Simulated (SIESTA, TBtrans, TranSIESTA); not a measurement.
# 3 layers of graphene between Ni(111) leads, 2.1 Å off each face: electron transport, part 4 of 4

How much does the conductance of 3 layers of graphene between Ni(111) leads, 2.1 Å off each face change when one lead's moments are turned? The current runs along the third cell vector; the first and last atoms are layers of the leads.

SIESTA 5.4.2, TranSIESTA 5.4.2 and TBtrans 5.4.2; LDA, numerical atomic orbitals (SZP), PseudoDojo norm-conserving files converted to PSML; Green functions with half-infinite leads (the session's first sound run).

So far, conductance (G₀): step 4 (transmission at zero bias, case parallel) 0.0121.

### 6. The junction at zero bias, case antiparallel

This step: LDA, numerical atomic orbitals (SZP), PseudoDojo norm-conserving files converted to PSML; open system by non-equilibrium Green functions (TranSIESTA 5.4.2).

System of this step: 3 layers of graphene between Ni(111) leads, 2.1 Å off each face, antiparallel. The cell holds 25 atoms: 19 Ni and 6 C. Cell: a = 2.489 Å, b = 2.489 Å, c = 47.441 Å, α = 90.0°, β = 90.0°, γ = 60.0°. Regions: left electrode layer, 6 atoms (6 Ni); scattering region, 13 atoms (7 Ni and 6 C); right electrode layer, 6 atoms (6 Ni). The structure's axis is c.

Changed here: antiparallel.

DEV.fdf

```
SystemLabel DEV
NumberOfAtoms 25
NumberOfSpecies 2
%block ChemicalSpeciesLabel
  1 28 Ni
  2 6 C
%endblock ChemicalSpeciesLabel
LatticeConstant 1.0 Ang
%block LatticeVectors
  2.489016 0.000000 0.000000
  1.244508 2.155551 0.000000
  0.000000 0.000000 47.440913
%endblock LatticeVectors
AtomicCoordinatesFormat Ang
%block AtomicCoordinatesAndAtomicSpecies
  0.000000 0.000000 1.016136 1
  1.244508 0.718517 3.048409 1
  2.489016 1.437034 5.080682 1
  0.000000 0.000000 7.112955 1
  1.244508 0.718517 9.145228 1
  2.489016 1.437034 11.177501 1
  0.000000 0.000000 13.209774 1
  1.244508 0.718517 15.242047 1
  2.489016 1.437034 17.274320 1
  2.489016 1.437034 19.374320 2
  0.000000 0.000000 19.374320 2
  1.244508 0.718517 22.704320 2
  2.489016 1.437034 22.704320 2
  2.489016 1.437034 26.034320 2
  0.000000 0.000000 26.034320 2
  2.489016 1.437034 28.134320 1
  0.000000 0.000000 30.166593 1
  1.244508 0.718517 32.198866 1
  2.489016 1.437034 34.231139 1
  0.000000 0.000000 36.263412 1
  1.244508 0.718517 38.295685 1
  2.489016 1.437034 40.327958 1
  0.000000 0.000000 42.360231 1
  1.244508 0.718517 44.392504 1
  2.489016 1.437034 46.424777 1
%endblock AtomicCoordinatesAndAtomicSpecies
%block DM.InitSpin
  1 0.70
  2 0.70
  3 0.70
  4 0.70
  5 0.70
  6 0.70
  7 0.70
  8 0.70
  9 0.70
  16 -0.70
  17 -0.70
  18 -0.70
  19 -0.70
  20 -0.70
  21 -0.70
  22 -0.70
  23 -0.70
  24 -0.70
  25 -0.70
%endblock DM.InitSpin
XC.Functional LDA
XC.Authors PW92
PAO.BasisSize SZP
PAO.EnergyShift 0.01 Ry
PAO.SplitNorm 0.15
Mesh.Cutoff 300 Ry
ElectronicTemperature 300 K
Spin polarized
MaxSCFIterations 200
SCF.MustConverge true
SCF.DM.Tolerance 0.002
SCF.H.Tolerance 0.03 eV
TS.SCF.DM.Tolerance 0.0001
TS.SCF.H.Tolerance 2.205e-04 Ry
SCF.Mixer.Method Pulay
SCF.Mixer.Weight 0.05
SCF.Mixer.History 10
WriteMullikenPop 1
%block kgrid.MonkhorstPack
  10 0 0 0.0
  0 10 0 0.0
  0 0 2 0.0
%endblock kgrid.MonkhorstPack
%block TS.Elecs
  Left
  Right
%endblock TS.Elecs
%block TS.Elec.Left
  HS ELEC.TSHS
  DM-init bulk
  chemical-potential Left
  semi-inf-direction -A3
  electrode-position 1
  bulk true
  Eta 0.0001 eV
  Out-of-core true
  tbt.Out-of-core false
%endblock TS.Elec.Left
%block TS.Elec.Right
  HS ELECR.TSHS
  DM-init bulk
  chemical-potential Right
  semi-inf-direction +A3
  electrode-position end -1
  bulk true
  Eta 0.0001 eV
  Out-of-core true
  tbt.Out-of-core false
%endblock TS.Elec.Right
%block TS.ChemPots
  Left
  Right
%endblock TS.ChemPots
%block TS.ChemPot.Left
  mu V/2
  contour.eq
    begin
      C-Left
      T-Left
    end
%endblock TS.ChemPot.Left
%block TS.Contour.C-Left
  part circle
  from -130.0 eV + V/2 to -10 kT + V/2
  points 40
  method g-legendre
%endblock TS.Contour.C-Left
%block TS.Contour.T-Left
  part tail
  from prev to inf
  points 10
  method g-fermi
%endblock TS.Contour.T-Left
%block TS.ChemPot.Right
  mu -V/2
  contour.eq
    begin
      C-Right
      T-Right
    end
%endblock TS.ChemPot.Right
%block TS.Contour.C-Right
  part circle
  from -130.0 eV - V/2 to -10 kT - V/2
  points 40
  method g-legendre
%endblock TS.Contour.C-Right
%block TS.Contour.T-Right
  part tail
  from prev to inf
  points 10
  method g-fermi
%endblock TS.Contour.T-Right
TS.Elecs.Neglect.Principal true
TS.Contours.Eq.Pole 2.5 eV
%block TS.Contours.nEq
  neq
%endblock TS.Contours.nEq
%block TS.Contour.nEq.neq
  part line
  from -|V|/2 - 5 kT to |V|/2 + 5 kT
  delta 0.02 eV
  method mid-rule
%endblock TS.Contour.nEq.neq
Diag.ParallelOverK true
SaveElectrostaticPotential true
DM.UseSaveDM true
SolutionMethod transiesta
TS.Voltage 0 eV
TS.SCF.dQ.Converge false
TS.Contours.nEq.Eta 0.005 eV
```

On the command line:

```
$ OMP_NUM_THREADS=1 mpirun -n 4 siesta DEV.fdf > antiparallel.scf0.out
```

What it wrote:

```text
[...]
initatomlists: Number of atoms, orbitals, and projectors:     25   301   390
siesta: k-grid: Number of k-points = 116
ts: Voltage                                         =    0.0000 Volts
Attempting to read DM, EDM from TSDE file... Failed...
Attempting to read DM from file... Failed...
InitMesh: MESH = 24 x 24 x 500 = 288000
[...]
iscf     Eharris(eV)        E_KS(eV)     FreeEng(eV)     dDmax    Ef(eV) dHmax(eV)
[...]
ts-scf:   23  -104750.573616  -104750.571663  -104750.571663  0.000043 -4.003315  0.022010
[...]
ts-scf:   25  -104750.570191  -104750.570617  -104750.570617  0.000011 -4.003315  0.005592
ts-q:   149.797   107.795     0.203   107.795     0.204 -0.199E-02 -0.682E+00
ts-scf:   26  -104750.571100  -104750.570850  -104750.570850  0.000008 -4.003315  0.001462
[...]
SCF Convergence by DM+H criterion
max |DM_out - DM_in|         :     0.0000081298
max |H_out - H_in|      (eV) :     0.0014615378
     Q(TS) - Q(dev)          :    -0.0019943849
SCF cycle converged after 26 iterations
Total charge                  [Q]  :    182.65781    183.34019    365.99801
Excess charge                [dQ]  : -1.99438E-03
siesta:         Total =  -87627.164076
siesta:         Fermi =      -4.003315
Job completed
```

The job ended after 14 min (4 MPI ranks of Arm Neoverse V1, shared host; peak memory 0.93 GiB).

Numbers from this step:

```yaml
orbitals: 301
excess_charge_of_the_open_region: -0.00199 e
```

The potential energy less E_F, planar mean oscillates, so the rows of the table below give means over windows of 2.09 Å about each position, cut where the curve ends. Its first 14 maxima inside the range that stand out by 2 % of the span (Å: eV): 2.1: -0.859, 4.1: -0.796, 6.2: -0.932, 8.1: -0.930, 10.2: -0.854, 12.2: -0.929, 14.2: -0.875, 16.3: -0.961, 18.4: -0.517, 21.1: 5.11, 24.4: 5.10, 27.0: -0.472, 29.1: -0.885, 31.2: -0.908. Its first 14 minima: 0.9: -27.6, 3.0: -28.2, 5.0: -27.9, 7.1: -28.2, 9.2: -27.8, 11.2: -28.2, 13.2: -28.2, 15.2: -27.8, 17.3: -28.5, 19.4: -27.7, 22.7: -27.5, 26.0: -27.6, 28.2: -28.2, 30.1: -27.2.

Electrostatic, planar mean. The potential energy less E_F, planar mean by z; means over each step:

```csv
z (Å),"potential energy less E_F, planar mean (eV)"
1.04,-11.3
3.13,-11.3
5.22,-11.3
7.31,-11.4
9.40,-11.4
11.49,-11.5
13.58,-11.5
15.67,-11.6
17.77,-11.4
19.85,-9.26
21.95,-6.75
24.03,0.874
26.12,-11.1
28.21,-11.5
30.30,-11.4
32.39,-11.4
34.48,-11.4
36.58,-11.4
38.66,-11.5
40.75,-11.5
42.84,-11.5
44.94,-11.6
47.02,-15.3
```

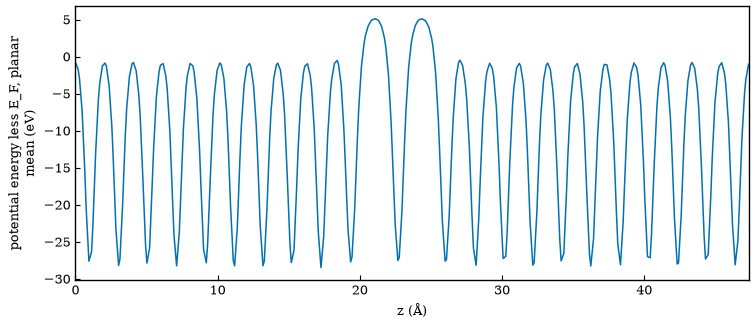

Potential energy less E_F, planar mean against z.

The open region is not held to a fixed charge; it ends 0.0020 electron under neutrality, which is small.

### 7. Transmission at zero bias, case antiparallel

This step: LDA, numerical atomic orbitals (SZP), PseudoDojo norm-conserving files converted to PSML; open system by non-equilibrium Green functions (TBtrans 5.4.2).

TBT.fdf

```
TS.Voltage 0 eV
%block TBT.k
  20 0 0 0.0
  0 20 0 0.0
  0 0 1 0.0
%endblock TBT.k
%block TBT.Contour.line
  from -1.02 eV to 1.02 eV
  delta 0.04 eV
  method mid-rule
%endblock TBT.Contour.line
TBT.T.Bulk true
TBT.DOS.Gf true
TBT.T.Eig 0
TBT.Elecs.Eta 0.0001 eV
%include DEV.fdf
```

On the command line:

```
$ OMP_NUM_THREADS=1 mpirun -n 4 tbtrans TBT.fdf > antiparallel.tbt0.out
```

What it wrote:

```text
[set-up: chosen lines alone; mixer, timer, moment and ruler lines and repeats of a warning are left out throughout]
                           *  WELCOME TO TBtrans  *
reinit: Reading from file TBT.fdf
reinit: System Label: DEV
tbt: Number of transport k-points = 202
tbt: Electronic temperature (reference)             =  300.0000 K
tbt: No applied bias
tbt:           >> Electrodes <<
tbt: >> Left
tbt:   Chemical shift                               =    0.000000 eV
tbt:   Electronic temperature                       =  300.000000 K
[...]
Left principal cell is perfect!
 Right principal cell is perfect!
Region (13): [A]-device
  [ 7 -- 19 ]
  [ 1 -- 6 ]
  [ 7 -- 9 ]
  [ 20 -- 25 ]
  [ 17 -- 19 ]
Region (5): [TRI] device region
tbt: [memory] sum of electrode and sparse: 5.787 MB
tbt: Estimated file size of DEV.TBT_UP.nc: 11.958 MB
[...]
Currents (ensure entire Fermi function window):
Left -> Right, V [V] / I [A]:  0.00000     V /  0.00000     A
Left -> Right, V [V] / P [W]:  0.00000     V /  0.00000     W
[...]
tbt: Estimated file size of DEV.TBT_DN.nc: 11.958 MB
[...]
Currents (ensure entire Fermi function window):
Left -> Right, V [V] / I [A]:  0.00000     V /  0.00000     A
Left -> Right, V [V] / P [W]:  0.00000     V /  0.00000     W
```

Wall time 4.4 min (4 MPI ranks); peak memory 0.27 GiB.

This step gave:

- transmission of spin up: 6.43e-4
- transmission of spin down: 4.88e-4
- conductance: 5.35e-4 G₀
- conductance per area: 7.72e11 S/m²

Each spin. Table of transmission by energy, zero at the Fermi level:

```csv
energy (eV),up,down
-1.000,2.5e-4,1.6e-4
-0.800,3.8e-4,3.2e-4
-0.600,7.0e-4,5.0e-4
-0.400,3.7e-4,3.9e-4
-0.200,5.9e-4,4.2e-4
0.000,6.4e-4,4.9e-4
0.200,4.5e-4,0.00118
0.400,3.3e-4,4.3e-4
0.600,5.8e-4,4.0e-4
0.800,0.00201,0.00121
0.960,0.0214,0.0217
1.000,0.0163,0.0145
```

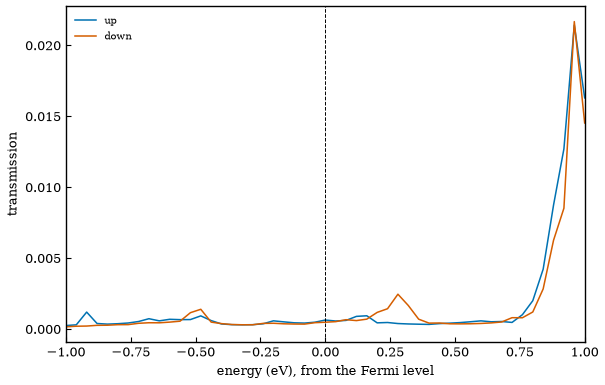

Transmission, plotted against energy.

The conductance is 5.3e-4 G0, 0.044 times that of the case parallel. Per area that is a resistance of 1.30 Ω µm².

### 8. Magnetoresistance

This step: magnetoresistance from the two alignments (SIESTA post-processed).

The two alignments give the magnetoresistance, (G parallel − G antiparallel) / G antiparallel.

Numbers from this step:

```
conductance, parallel     : 0.01207 G₀
conductance, antiparallel : 5.35e-4 G₀
magnetoresistance         : 2157 %
```

### 9. Outcome

| Item | Value |
| --- | --- |
| conductance, parallel | 0.0121 G₀ |
| conductance, antiparallel | 5.3e-4 G₀ |
| magnetoresistance | 2157 % |

In words: Turning one lead's moments takes the conductance from 0.0121 to 5.3e-4 G0, a magnetoresistance of (0.01207 − 5.35e-4) / 5.35e-4 = 2157 %. In the case parallel the junction passes 0.98 % of what the lead's channels allow. Its spin polarisation (up − down)/(up + down) at the Fermi level is -97 %, and it runs from -98 to -95 % within 0.08 eV. The geometry stands as built, unrelaxed; at zero bias the first case bears forces up to 0.79 eV/Å on atoms away from the electrode layers. In the case parallel T(E), summed over spins, doesn't run one way near the Fermi level; it lies from 0.016 to 0.036 within 0.08 eV. The transverse mesh and the energy step were not refined, so the conductance is not shown to be converged. TranSIESTA warns that the electrodes have fewer than the 20 k-points along the current that it recommends. The spacings between layers are typed values. Moments are collinear throughout. Of the session's 8 records, 1 is not shown: repeated electrode runs and relaxations, cycles of the same form as earlier ones, some side tests of settings, or summaries that rest on unsound runs.

[Logs are printed without paths, hosts, clocks, repeated set-up lines and the standing remarks that a program may print on its own settings, such as how far it seeks lower states.]

[Hosts, paths, dates, database ids (printed as entryN), source tags and the programs' standing remarks are cut or masked in the printed files.]

[The hand estimate by Mott's formula is printed only where it lies within 25 % of the full integral.]
